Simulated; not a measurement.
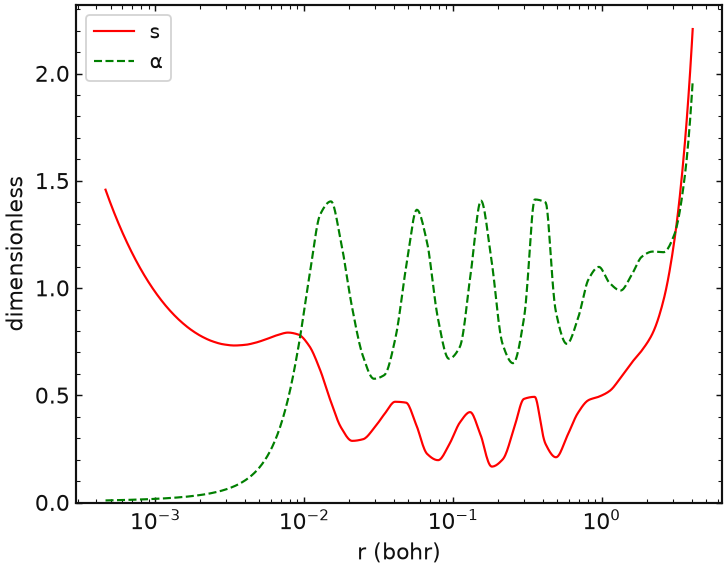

Atomic meitnerium (Mt); electrons: [Rn] 5f14 6d7 7s2. All numbers are computed, not measured: scalar-relativistic Kohn-Sham, LDA (Slater exchange, Perdew-Zunger correlation), spin-unpolarised, spherical densities, point nucleus (the in-house radial solver).

```
Z 109
configuration [Rn] 5f14 6d7 7s2 7p0 6f0
relativity scalar-relativistic
functional lda,pz
spin unpolarised
nucleus point
c 137.035999084
```

The run was one of a batch (task.json lists them), launched with:
```bash
python run_ks.py task.json out
```

The plot shows the reduced density gradient s and the kinetic indicator α = (τ − τW)/τunif, the ingredients of GGAs and meta-GGAs.

### Describe it and give its main numbers.

s starts near 1.46 at the inner end, has maxima between the shells at r = 0.0077 bohr (0.79), 0.041 bohr (0.47), 0.13 bohr (0.42) and 0.35 bohr (0.49), and grows in the tail, to 2.2 at 4.1 bohr. α peaks at r = 0.015 bohr (1.4), 0.057 bohr (1.4), 0.15 bohr (1.4), 0.36 bohr (1.4), 0.95 bohr (1.1) and 2.2 bohr (1.2), where shells overlap, and is small where one s orbital dominates. In the tail α rises again, to 2.0 at the end, as it does where the highest occupied level has l > 0.

Run time: the run behind this took 0.25 s (wall time) on one thread (processor not recorded).
